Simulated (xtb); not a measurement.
Geometry relaxation, with input and output: C$_{2}$H$_{9}$AlN$_{2}$ (part 1 of 3)

C$_{2}$H$_{9}$AlN$_{2}$, SMILES C[N](C)[AlH][NH2], computed with GFN1-xTB (xtb 6.7.1).

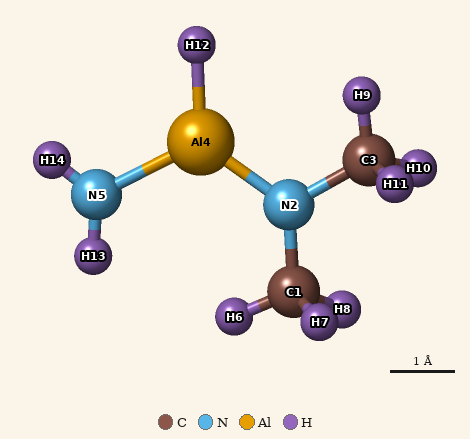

The input geometry (ball-and-stick view, seen at a tilt; atoms are numbered from 1 in the order of the input). Sticks mark near contacts. Bond lengths as drawn: Al–H 1.55 Å, Al–N 1.71 to 1.92 Å, C–H 1.06 to 1.14 Å, C–N 1.40 to 1.48 Å and H–N 0.89 to 1.01 Å.

### The input (geom.xyz)
```
14
C2H9AlN2
C     -0.17604     1.05242    -1.00854
N     -0.34357    -0.11711    -0.25765
C     -1.26251    -1.13917    -0.79332
Al     0.52623    -0.57215     1.14476
N      1.86218     0.64448     1.79376
H      0.59081     1.67180    -0.60929
H     -1.12249     1.53677    -1.07558
H      0.01027     0.89290    -2.07723
H     -1.44526    -1.96651    -0.13746
H     -1.10133    -1.43664    -1.79592
H     -2.31935    -0.72111    -0.75432
H      0.39252    -1.90015     1.92734
H      2.10628     1.49013     1.30224
H      2.24397     0.38952     2.55718
```

### File .CHRG
```
0
```

### File .UHF
```
0
```

Machine: 1 thread of Intel Xeon @ 2.70GHz, 189 GiB of memory available, shared host.

Launched with:
```bash
xtb geom.xyz --gfn 1 -o crude > out.txt
```

### The program's output
```
* xtb version 6.7.1
   ID    Z sym.   atoms
    1    6 C      1, 3
    2    7 N      2, 5
    3   13 Al     4
    4    1 H      6-14

           -------------------------------------------------
          |                Calculation Setup                |
           -------------------------------------------------

          program call               : xtb geom.xyz --gfn 1 -o crude
          coordinate file            : geom.xyz
          omp threads                :                     1

           -------------------------------------------------
          |                 G F N 1 - x T B                 |
           -------------------------------------------------

      * Hamiltonian:
        H0-scaling (s, p, d)           1.850000    2.250000    2.000000
        zeta-weighting                 0.000000
      * Dispersion:
        s8                             2.400000
        a1                             0.630000
        a2                             5.000000
        s9                             0.000000
      * Repulsion:
        kExp                           1.500000
        rExp                           1.000000
      * Coulomb:
        alpha                          2.000000
        third order                    atomic
        anisotropic                    false
      * Halogen bond correction:
        rad-scale                      1.300000
        damping                        0.440000

          ...................................................
          :                      SETUP                      :
          :.................................................:
          :  # basis functions                  44          :
          :  # atomic orbitals                  43          :
          :  # shells                           29          :
          :  # electrons                        30          :
          :  # halogen bonds                     0          :
          :  max. iterations                   250          :
          :  Hamiltonian                  GFN1-xTB          :
          :  restarted?                      false          :
          :  GBSA solvation                  false          :
          :  PC potential                    false          :
          :  electronic temp.          300.0000000     K    :
          :  accuracy                    1.0000000          :
          :  -> integral cutoff          0.2500000E+02      :
          :  -> integral neglect         0.1000000E-07      :
          :  -> SCF convergence          0.1000000E-05 Eh   :
          :  -> wf. convergence          0.2000000E-04 e    :
          :  Broyden damping             0.4000000          :
          :  net charge                          0          :
          :  unpaired electrons                  0          :
          ...................................................

 iter      E             dE          RMSdq      gap      omega  full diag
   1    -16.9179335 -0.169179E+02  0.698E+00    3.48       0.0  T
   2    -16.9439695 -0.260360E-01  0.430E+00    4.09       1.0  T
   3    -16.9435931  0.376334E-03  0.581E-01    3.79       1.0  T
   4    -16.9454338 -0.184068E-02  0.137E-01    3.99       1.0  T
   5    -16.9455327 -0.988908E-04  0.146E-02    3.96       1.8  T
   6    -16.9455342 -0.148339E-05  0.479E-03    3.96       5.6  T
   7    -16.9455343 -0.950182E-07  0.723E-04    3.96      37.0  T
   8    -16.9455343 -0.240588E-08  0.246E-04    3.96     108.5  T
   9    -16.9455343 -0.275506E-09  0.501E-05    3.96     533.7  T
  10    -16.9455343 -0.114717E-10  0.120E-05    3.96    2226.2  T

   *** convergence criteria satisfied after 10 iterations ***

         #    Occupation            Energy/Eh            Energy/eV
      -------------------------------------------------------------
         1        2.0000           -0.7292770             -19.8446
       ...           ...                  ...                  ...
         9        2.0000           -0.5015115             -13.6468
        10        2.0000           -0.4928282             -13.4105
        11        2.0000           -0.4839038             -13.1677
        12        2.0000           -0.4371848             -11.8964
        13        2.0000           -0.4219617             -11.4822
        14        2.0000           -0.3759415             -10.2299
        15        2.0000           -0.3512649              -9.5584 (HOMO)
        16                         -0.2056719              -5.5966 (LUMO)
        17                         -0.1360385              -3.7018
        18                         -0.1264935              -3.4421
        19                         -0.1028892              -2.7998
        20                         -0.0916932              -2.4951
       ...                                ...                  ...
        43                          1.3003057              35.3831
      -------------------------------------------------------------
                  HL-Gap            0.1455930 Eh            3.9618 eV
             Fermi-level           -0.2784684 Eh           -7.5775 eV

 SCC (total)                   0 d,  0 h,  0 min,  0.026 sec
 SCC setup                      ...        0 min,  0.000 sec (  0.537%)
 Dispersion                     ...        0 min,  0.000 sec (  0.286%)
 classical contributions        ...        0 min,  0.000 sec (  0.106%)
 integral evaluation            ...        0 min,  0.008 sec ( 31.225%)
 iterations                     ...        0 min,  0.006 sec ( 23.041%)
 molecular gradient             ...        0 min,  0.011 sec ( 43.587%)
 printout                       ...        0 min,  0.000 sec (  1.144%)

         :::::::::::::::::::::::::::::::::::::::::::::::::::::
         ::                     SUMMARY                     ::
         :::::::::::::::::::::::::::::::::::::::::::::::::::::
         :: total energy             -16.722032764942 Eh    ::
         :: gradient norm              0.264704764230 Eh/a0 ::
         :: HOMO-LUMO gap              3.961788395379 eV    ::
         ::.................................................::
         :: SCC energy               -16.945534288069 Eh    ::
         :: -> electrostatic           0.050306271316 Eh    ::
         :: repulsion energy           0.227958973403 Eh    ::
         :: dispersion energy         -0.004457450276 Eh    ::
         :: halogen bond corr.         0.000000000000 Eh    ::
         :: add. restraining           0.000000000000 Eh    ::
         :: total charge              -0.000000000000 e     ::
         :::::::::::::::::::::::::::::::::::::::::::::::::::::

      -----------------------------------------------------------
     |                   =====================                   |
     |                        A N C O P T                        |
     |                   =====================                   |
     |               Approximate Normal Coordinate               |
     |                Rational Function Optimizer                |
      -----------------------------------------------------------
      -----------------------------------------------------------
     |                   =====================                   |
     |                        A N C O P T                        |
     |                   =====================                   |
     |               Approximate Normal Coordinate               |
     |                Rational Function Optimizer                |
      -----------------------------------------------------------

          ...................................................
          :                      SETUP                      :
          :.................................................:
          :   optimization level             crude          :
          :   max. optcycles                   200          :
          :   ANC micro-cycles                  20          :
          :   degrees of freedom                36          :
          :.................................................:
          :   RF solver                   davidson          :
          :   write xtbopt.log                true          :
          :   linear?                        false          :
          :   energy convergence         0.5000000E-03 Eh   :
          :   grad. convergence          0.1000000E-01 Eh/α :
          :   maxmium RF displ.          1.0000000          :
          :   Hlow (freq-cutoff)         0.1000000E-01      :
          :   Hmax (freq-cutoff)         5.0000000          :
          :   S6 in model hess.         20.0000000          :
          ...................................................

generating ANC from exact Hessian ...
Using Lindh-Hessian (1995)
 Shifting diagonal of input Hessian by    9.1662813936162664E-003
 Lowest  eigenvalues of input Hessian
    0.000000    0.000000    0.000000    0.000000    0.000000    0.000000
    0.010000    0.014076    0.014945    0.015993    0.019594    0.021537
    0.023160    0.031052    0.032508    0.038014    0.052506    0.072151
 Highest eigenvalues
    1.254280    1.291461    1.321979    1.552844    1.731984    1.780136

........................................................................
.............................. CYCLE    1 ..............................
........................................................................

 iter      E             dE          RMSdq      gap      omega  full diag
   1    -16.9455343 -0.169455E+02  0.342E-06    3.96       0.0  T
   2    -16.9455343 -0.390799E-13  0.131E-06    3.96   20340.5  T
   3    -16.9455343 -0.568434E-13  0.512E-07    3.96   52189.7  T
     SCC iter.                  ...        0 min,  0.002 sec
     gradient                   ...        0 min,  0.012 sec
 * total energy  :   -16.7220328 Eh     change       -0.1847411E-12 Eh
   gradient norm :     0.2647047 Eh/α   predicted     0.0000000E+00 (-100.00%)
   displ. norm   :     0.3107279 α      lambda       -0.5722242E-01
   maximum displ.:     0.1111038 α      in ANC's #20, #14, #36, ...

........................................................................
.............................. CYCLE    2 ..............................
........................................................................

 iter      E             dE          RMSdq      gap      omega  full diag
   1    -16.9341656 -0.169342E+02  0.240E-01    4.15       0.0  T
   2    -16.9344862 -0.320680E-03  0.900E-02    4.09       1.0  T
   3    -16.9344959 -0.964707E-05  0.449E-02    4.09       1.0  T
   4    -16.9344969 -0.100823E-05  0.789E-03    4.09       3.4  T
   5    -16.9344970 -0.147724E-06  0.229E-03    4.09      11.7  T
   6    -16.9344971 -0.126580E-07  0.406E-04    4.09      65.9  T
   7    -16.9344971 -0.931358E-09  0.829E-05    4.09     322.3  T
   8    -16.9344971 -0.364189E-10  0.622E-06    4.09    4295.2  T
     SCC iter.                  ...        0 min,  0.004 sec
     gradient                   ...        0 min,  0.012 sec
 * total energy  :   -16.7570143 Eh     change       -0.3498150E-01 Eh
   gradient norm :     0.0794601 Eh/α   predicted    -0.3137368E-01 ( -10.31%)
   displ. norm   :     0.2091115 α      lambda       -0.1116784E-01
   maximum displ.:     0.0686544 α      in ANC's #20, #14, #8, ...

........................................................................
.............................. CYCLE    3 ..............................
........................................................................

 iter      E             dE          RMSdq      gap      omega  full diag
   1    -16.9322314 -0.169322E+02  0.129E-01    4.20       0.0  T
   2    -16.9323912 -0.159725E-03  0.466E-02    4.13       1.0  T
   3    -16.9323938 -0.262037E-05  0.243E-02    4.13       1.1  T
   4    -16.9323939 -0.163908E-06  0.413E-03    4.13       6.5  T
   5    -16.9323940 -0.329941E-07  0.109E-03    4.13      24.5  T
   6    -16.9323940 -0.369603E-08  0.104E-04    4.13     257.8  T
   7    -16.9323940 -0.431122E-10  0.193E-05    4.13    1386.5  T
     SCC iter.                  ...        0 min,  0.004 sec
     gradient                   ...        0 min,  0.011 sec
 * total energy  :   -16.7640975 Eh     change       -0.7083240E-02 Eh
   gradient norm :     0.0313969 Eh/α   predicted    -0.5828092E-02 ( -17.72%)
   displ. norm   :     0.1622367 α      lambda       -0.2340930E-02
   maximum displ.:     0.0852579 α      in ANC's #8, #6, #2, ...

........................................................................
.............................. CYCLE    4 ..............................
........................................................................

 iter      E             dE          RMSdq      gap      omega  full diag
   1    -16.9331889 -0.169332E+02  0.629E-02    4.15       0.0  T
   2    -16.9332284 -0.394936E-04  0.214E-02    4.11       1.3  T
   3    -16.9332290 -0.609841E-06  0.107E-02    4.12       2.5  T
   4    -16.9332290 -0.361994E-07  0.235E-03    4.11      11.4  T
   5    -16.9332290 -0.541755E-08  0.546E-04    4.11      49.0  T
   6    -16.9332290 -0.117622E-08  0.867E-05    4.11     308.2  T
   7    -16.9332290 -0.413571E-10  0.187E-05    4.11    1427.3  T
     SCC iter.                  ...        0 min,  0.004 sec
     gradient                   ...        0 min,  0.011 sec
 * total energy  :   -16.7655723 Eh     change       -0.1474790E-02 Eh
   gradient norm :     0.0159425 Eh/α   predicted    -0.1201273E-02 ( -18.55%)
   displ. norm   :     0.1153907 α      lambda       -0.6461326E-03
   maximum displ.:     0.0599919 α      in ANC's #8, #6, #2, ...

........................................................................
.............................. CYCLE    5 ..............................
........................................................................

 iter      E             dE          RMSdq      gap      omega  full diag
   1    -16.9340828 -0.169341E+02  0.166E-02    4.07       0.0  T
   2    -16.9340849 -0.207236E-05  0.731E-03    4.06       3.7  T
   3    -16.9340850 -0.793384E-07  0.290E-03    4.06       9.2  T
   4    -16.9340850 -0.750041E-08  0.937E-04    4.06      28.5  T
   5    -16.9340850 -0.553779E-09  0.186E-04    4.06     143.9  T
   6    -16.9340850 -0.129273E-09  0.279E-05    4.06     959.1  T
     SCC iter.                  ...        0 min,  0.003 sec
     gradient                   ...        0 min,  0.012 sec
 * total energy  :   -16.7660112 Eh     change       -0.4388975E-03 Eh
   gradient norm :     0.0101562 Eh/α   predicted    -0.3273679E-03 ( -25.41%)
   displ. norm   :     0.0681035 α      lambda       -0.2417080E-03
   maximum displ.:     0.0329766 α      in ANC's #8, #6, #12, ...

........................................................................
.............................. CYCLE    6 ..............................
........................................................................

 iter      E             dE          RMSdq      gap      omega  full diag
   1    -16.9346901 -0.169347E+02  0.126E-02    4.01       0.0  T
   2    -16.9346914 -0.130427E-05  0.503E-03    4.01       5.3  T
   3    -16.9346915 -0.324237E-07  0.229E-03    4.01      11.7  T
   4    -16.9346915 -0.257497E-08  0.585E-04    4.01      45.7  T
   5    -16.9346915 -0.279822E-09  0.132E-04    4.01     202.2  T
   6    -16.9346915 -0.515854E-10  0.312E-05    4.01     856.2  T
     SCC iter.                  ...        0 min,  0.003 sec
     gradient                   ...        0 min,  0.012 sec
 * total energy  :   -16.7661574 Eh     change       -0.1461823E-03 Eh
   gradient norm :     0.0044196 Eh/α   predicted    -0.1214130E-03 ( -16.94%)
   displ. norm   :     0.0299592 α      lambda       -0.4290457E-04
   maximum displ.:     0.0153597 α      in ANC's #4, #2, #12, ...

   *** GEOMETRY OPTIMIZATION CONVERGED AFTER 6 ITERATIONS ***

------------------------------------------------------------------------
 total energy gain   :        -0.0441246 Eh      -27.6886 kcal/mol
 total RMSD          :         0.1848170 a0        0.0978 Å
 total power (kW/mol):       -19.3081932 (step) -876.9180 (real)
------------------------------------------------------------------------

 ANCopt (total)                0 d,  0 h,  0 min,  0.132 sec
 optimizer setup                ...        0 min,  0.000 sec (  0.076%)
 model hessian                  ...        0 min,  0.002 sec (  1.624%)
 ANC generation                 ...        0 min,  0.000 sec (  0.301%)
 coordinate transformation      ...        0 min,  0.000 sec (  0.055%)
 single point calculation       ...        0 min,  0.127 sec ( 96.436%)
 optimization log               ...        0 min,  0.001 sec (  0.497%)
 hessian update                 ...        0 min,  0.000 sec (  0.049%)
 rational function              ...        0 min,  0.001 sec (  0.686%)

================
 final structure:
================
```

Timing: the xtb run behind this (14 atoms in its input) took 0.23 s of wall time on one thread of Intel Xeon at 2.7 GHz. The machine was shared, so the time is rough.
